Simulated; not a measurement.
# How the atoms sit in SiTe₂

SiTe₂ (space group Pnnm, No. 58), with a = 6.360 Å, b = 6.505 Å and c = 3.937 Å. Cell and atoms were relaxed with r²SCAN.

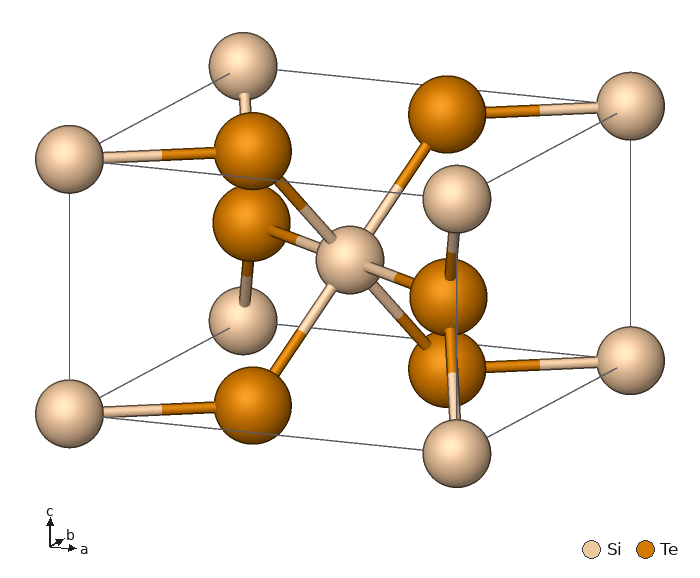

The frame is the conventional cell.

Each Si has six Te neighbours, 2.72–2.81 Å away, at the corners of an octahedron. Around each Te lie three Si, 2.72–2.81 Å away. The bonds link all atoms into one three-dimensional net.

With 2 formula units in a cell of 162.9 Å³ the density is 5.78 g/cm³. The structure was constructed for the calculation and doesn't come from an experiment.

Measured cost: 92 s on 8 threads of Arm Neoverse N1, shared host (cell relaxation, r2SCAN, SiTe2, 6 atoms, k-mesh 6×6×10, cutoff 500 eV).
